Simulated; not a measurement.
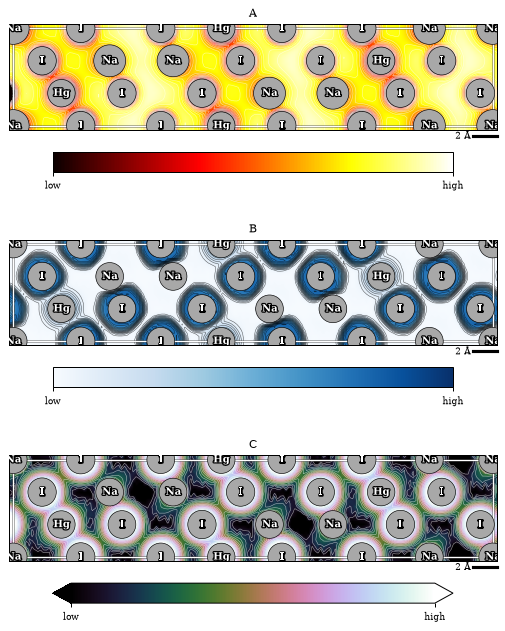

Na$_{2}$HgI$_{4}$: 3 fields on the (110) plane of the conventional cell, with unlabelled colour scales. Grey discs cover the atomic cores.

Space group R-3m; a cell that goes back to a database of computed crystals (as listed there, or changed since), not necessarily the ambient phase; started from the Bi2PbSe4-166 prototype, which need not be the ambient phase.

Method: DFT, r2SCAN+rVV10, plane waves, PAW.

Match the panels to the quantities (electron localisation function, electrostatic potential energy of an electron and valence pseudo-density).

Panel A: electrostatic potential energy of an electron (low next to the atoms, rising into the space between them). Panel B: electron localisation function. Panel C: valence pseudo-density. From the grid: Na–I (2.89 Å): the density is about 0.23 e/Å³ at the midpoint; the ELF peaks at about 0.80 in the valence shell of I, 1.3 Å from its nucleus, and falls to about 0 next to Na (a largely ionic contact). Hg–I (3.15 Å): ρ at the midpoint is about 0.21 e/Å³; the ELF is about 0.30 at the midpoint and 0.15 at its lowest between the atoms.

The r2SCAN+rVV10 relaxation behind this (7 atoms in its input) took 2.1 min on 4 threads of Arm Neoverse V1, with a peak memory of 1.8 GiB. Launch command: `dft run input.yaml --threads 4 --pin off --max-ram 4608MiB --backend cpu --events-out ev --progress --plain --runs-dir out`. The host was shared, so the time is rough. The program was a development build.
